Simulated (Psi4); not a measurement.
**AlO (SMILES [O]=[Al]) at UMP2/def2-QZVPD (density fitting, density fitting for correlation, sweep point 6)**

What is the vertical ionisation energy of AlO at UMP2/def2-QZVPD (density fitting, density fitting for correlation, sweep point 6)? 

Program for the calculation: Psi4 1.11.

## (1) The structure to begin with

AlO has 2 atoms, charge 0, and is taken as a doublet. SMILES: `[O]=[Al]`. The shape comes from GFN2-xTB, which is rough for such elements, and wasn't checked as a minimum.

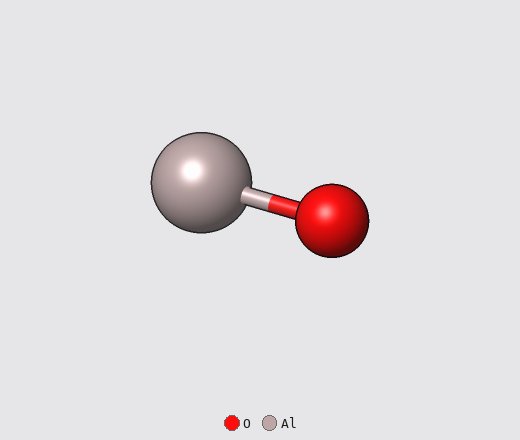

Viewed from a chosen angle; oxygen red, aluminium light grey.

## (2) A single-point energy at UMP2/def2-QZVPD (density fitting, density fitting for correlation, sweep point 6)

File job.in:

```
memory 1.6 GB

molecule geom {
  0 2
  O      0.000000     0.000000     0.000000
  Al     0.000000     0.000000     1.570050
  units angstrom
  symmetry c1
}

set {
  reference               uhf
  puream                  true
  scf_type                df
  num_frozen_docc         6
  maxiter                 100
  soscf                   true
  soscf_start_convergence 0.001
}

E, wfn = energy("mp2/def2-QZVPD", return_wfn=True)
print_variables()
```

The run is started by

```bash
$ psi4 job.in job.out -n 1
```

job.out (excerpt; [...] marks lines left out):

```text
[...]
  Running in c1 symmetry.
[...]
  Nuclear repulsion =   35.052660685761602
[...]
  Multiplicity = 2
[...]
  Nalpha       = 11
  Nbeta        = 10
[...]
    Number of basis functions: 142
[...]
   @DF-UHF iter   1:  -316.50758245947526   -7.23881e-01   5.49063e-03 DIIS/ADIIS
[...]
   @DF-UHF iter  16:  -316.78361684074139   -6.25278e-12   8.20189e-09 SOSCF, nmicro=conv
[...]
   @S^2 Observed:                8.127624910E-01
[...]
    Orbital Energies [Eh]
    ---------------------
    Alpha Occupied:
       1A    -58.485426     2A    -20.571681     3A     -4.900760
       4A     -3.219141     5A     -3.208461     6A     -3.208461
       7A     -1.313477     8A     -0.660739     9A     -0.524178
      10A     -0.524178    11A     -0.355025
    Alpha Virtual:
      12A      0.035240    13A      0.035240    14A      0.040649
      15A      0.060084    16A      0.089840    17A      0.089840
      18A      0.092294    19A      0.092294    20A      0.094470
      21A      0.157696    22A      0.161441    23A      0.161441
      24A      0.188442    25A      0.188442    26A      0.204662
[...]
  @DF-UHF Final Energy:  -316.78361684074139
   => Energetics <=
    Nuclear Repulsion Energy =             35.0526606857616017
    One-Electron Energy =                -510.6745959410080786
    Two-Electron Energy =                 158.8383184145050677
    Total Energy =                       -316.7836168407413879
  UHF NO Occupations:
  HONO-2 :    9  A 1.9974230
  HONO-1 :   10  A 1.9746206
[...]
 Multipole Moments:
 ------------------------------------------------------------------------------------
     Multipole            Electronic (a.u.)      Nuclear  (a.u.)        Total (a.u.)
 ------------------------------------------------------------------------------------
 L = 1.  Multiply by 2.5417464519 to convert [e a0] to [Debye]
 Dipole X            :         -0.0000035            0.0000000           -0.0000035
 Dipole Y            :         -0.0000003            0.0000000           -0.0000003
 Dipole Z            :          1.4723531           -0.5466637            0.9256895
 Magnitude           :                                                    0.9256895
[...]
```

It took 8.1 s on 1 thread of Intel Xeon Platinum 8488C (Sapphire Rapids), shared host; peak memory 0.3 GiB.

## (3) The singlet cation

File calc.inp:

```
memory 1600 MB

molecule {
  1 1
  O      0.000000     0.000000     0.000000
  Al     0.000000     0.000000     1.570050
  units angstrom
  symmetry c1
}

set {
  basis           def2-QZVPD
  reference       rhf
  puream          true
  scf_type        df
  num_frozen_docc 6
}

energy_value = energy('mp2')
```

The run is started by

```bash
$ psi4 -n 1 calc.inp calc.out
```

calc.out (excerpt; [...] marks lines left out):

```text
[...]
  Running in c1 symmetry.
[...]
  Nuclear repulsion =   35.052660685761602
[...]
  Multiplicity = 1
[...]
  Nalpha       = 10
  Nbeta        = 10
[...]
    Number of basis functions: 142
[...]
   @DF-RHF iter   1:  -316.09825245973400   -3.14551e-01   5.49074e-03 ADIIS/DIIS
[...]
   @DF-RHF iter  12:  -316.40345433035441   -1.85878e-11   3.68218e-09 DIIS
[...]
    Orbital Energies [Eh]
    ---------------------
    Doubly Occupied:
       1A    -58.858754     2A    -20.803211     3A     -5.265532
       4A     -3.575537     5A     -3.575537     6A     -3.574434
       7A     -1.471601     8A     -0.723553     9A     -0.723553
      10A     -0.709300
[...]
  @DF-RHF Final Energy:  -316.40345433035441
   => Energetics <=
    Nuclear Repulsion Energy =             35.0526606857616017
    One-Electron Energy =                -504.3502052353495628
    Two-Electron Energy =                 152.8940902192335045
    Total Energy =                       -316.4034543303544069
[...]
 Multipole Moments:
 ------------------------------------------------------------------------------------
     Multipole            Electronic (a.u.)      Nuclear  (a.u.)        Total (a.u.)
 ------------------------------------------------------------------------------------
 L = 1.  Multiply by 2.5417464519 to convert [e a0] to [Debye]
 Dipole X            :         -0.0000002            0.0000000           -0.0000002
 Dipole Y            :         -0.0000000            0.0000000           -0.0000000
 Dipole Z            :          3.7717311           -0.5466637            3.2250675
 Magnitude           :                                                    3.2250675
[...]
```

It took 3.6 s on 1 thread of Intel Xeon Platinum 8488C (Sapphire Rapids), shared host; peak memory 0.3 GiB.

## (4) What came out

At UMP2/def2-QZVPD (density fitting, density fitting for correlation, sweep point 6), 6 core orbitals frozen:

| quantity | value |
| --- | --- |
| doublet AlO: total energy | -317.07267 Eh |
| doublet AlO: HOMO energy (Hartree–Fock orbitals) (highest over α and β) | -9.66 eV |
| doublet AlO: LUMO energy (Hartree–Fock orbitals) (lowest over α and β) | -0.04 eV |
| doublet AlO: correlation energy (6 core orbitals frozen) | -289.1 mEh |
| doublet AlO: ⟨S²⟩ | 0.813 |
| singlet cation: total energy | -316.74771 Eh |
| singlet cation: HOMO energy (Hartree–Fock orbitals) | -19.30 eV |
| singlet cation: LUMO energy (Hartree–Fock orbitals) | -9.55 eV |
| singlet cation: HOMO–LUMO gap (Hartree–Fock orbitals) | 9.75 eV |
| singlet cation: correlation energy (6 core orbitals frozen) | -344.3 mEh |
| vertical ionisation energy (to the singlet cation) | 8.843 eV |

The vertical ionisation energy comes to 8.84 eV (204 kcal/mol).
